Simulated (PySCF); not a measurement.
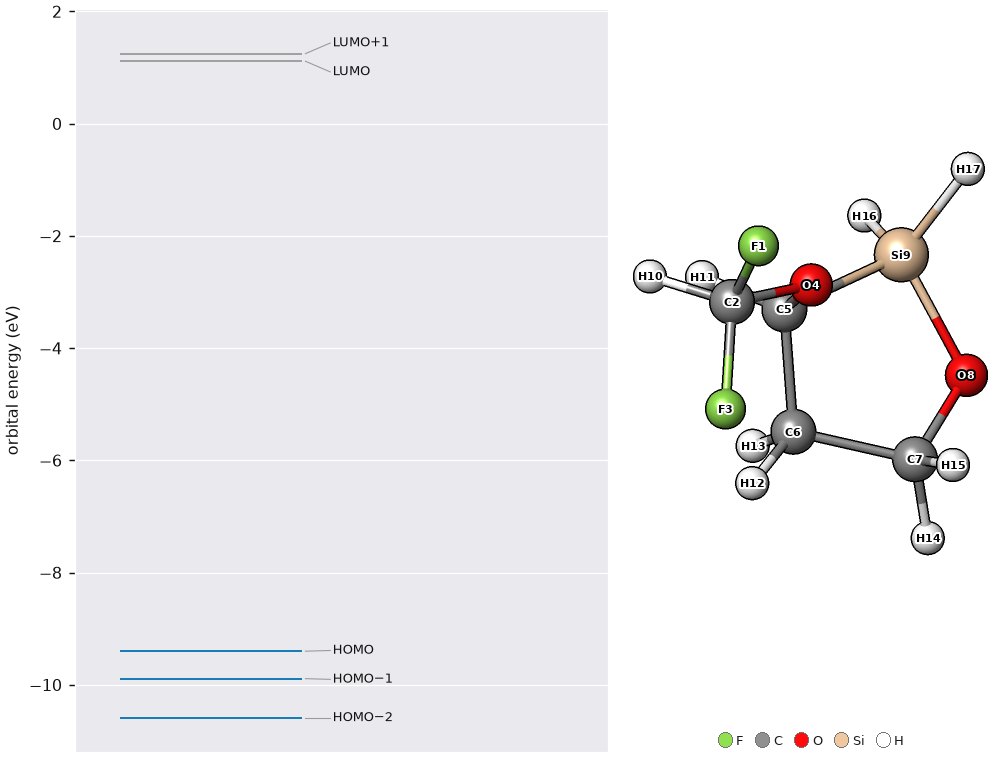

C₄H₈F₂O₂Si, SMILES FC(F)O[C@@H]1CCO[SiH2]1. Kohn-Sham orbital energies near the frontier, CAM-B3LYP/def2-SVPD (IEF-PCM benzene), PySCF 2.14.0, at a PBE0-D3(BJ)/def2-SVP geometry (no frequency check); empty levels in grey, levels within 0.03 eV side by side.

Question: Where do the frontier orbitals lie?

Answer: HOMO at −9.40 eV, LUMO at 1.11 eV, 10.51 eV apart.

Question: How far below the HOMO does the next level lie?

Answer: 0.49 eV.

Question: List the levels with the atoms that carry most of them (a dash for levels above zero or within 0.03 eV of another, where shares mean little).

Answer:
```tsv
orbital	energy (eV)	Löwdin shares
LUMO+1	1.25	–
LUMO	1.11	–
HOMO	−9.40	O8 41 %, C7 11 %, Si9 11 %
HOMO−1	−9.89	C5 22 %, O4 19 %, O8 16 %
HOMO−2	−10.59	O4 17 %, C5 14 %, C7 13 %
```

Caveats: one conformer of a flexible molecule; empty levels above zero depend strongly on the basis.

Time and hardware: the TDDFT CAM-B3LYP/def2-SVPD run behind this (17 atoms in its input) took 89 s of wall time on one thread of Arm Neoverse V2, with a peak memory of 1.4 GiB. The host was shared with other jobs.
